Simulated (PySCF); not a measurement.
```xyz
2

Si    0.0000    0.0000   -1.9295
Sb    0.0000    0.0000    0.4465
```

Core potentials replace the inner electrons of Sb.

Level of theory: PySCF, PBE0/def2-TZVPPD, non-relativistic Hamiltonian with scalar-relativistic core potentials where named, at a bond length of 2.376 Å.

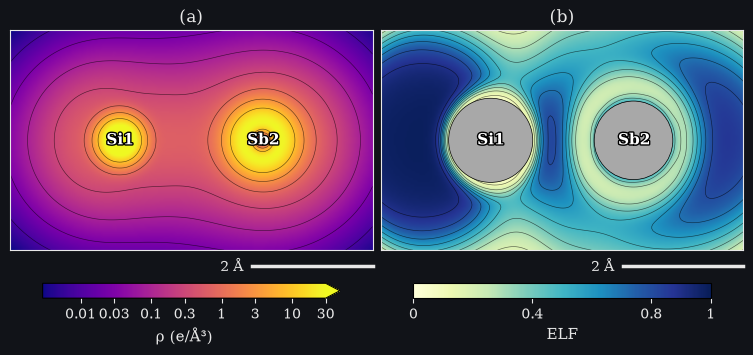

SiSb (doublet). (a) electron density; (b) ELF on a plane that holds the molecular axis. Grey discs cover the atomic cores in the ELF map.

Q: Interpret the plot.

A:
- Atoms in the plane: Si and Sb.
- Si–Sb (2.38 Å): ρ is about 0.65 e/Å³ halfway; the ELF peaks at about 0.80 in the valence shell of Si, 1.0 Å from its nucleus, and drops to about 0.25 between the two atoms.
- The ELF also peaks beside Si1 and Sb2, away from the bonds: non-bonding electrons, paired or unpaired.
